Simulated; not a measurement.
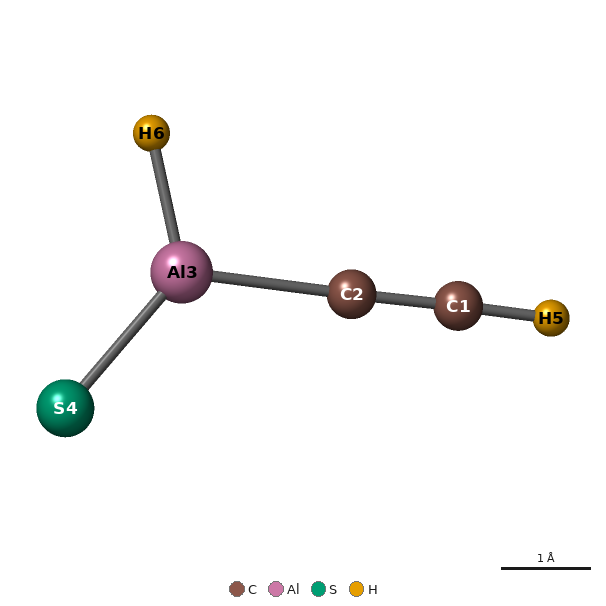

The atoms are numbered. The species has charge −1 and is a spin singlet. The geometry was computed by an optimisation with PBE-D4/def2-SVPD. No frequency run is at hand to confirm it as a minimum.

Give these bond angles: C2–C1–H5, C1–C2–Al3, C2–Al3–S4, C2–Al3–H6, S4–Al3–H6.

```
    angle  degrees
 C2–C1–H5    178.7
C1–C2–Al3    178.9
C2–Al3–S4    124.7
C2–Al3–H6    107.5
S4–Al3–H6    127.8
```

The run behind this (6 atoms in its input) needed 9 s of wall time on 2 threads of Intel Xeon 6975P-C. The host was shared, so the time is rough. The program was a development build.
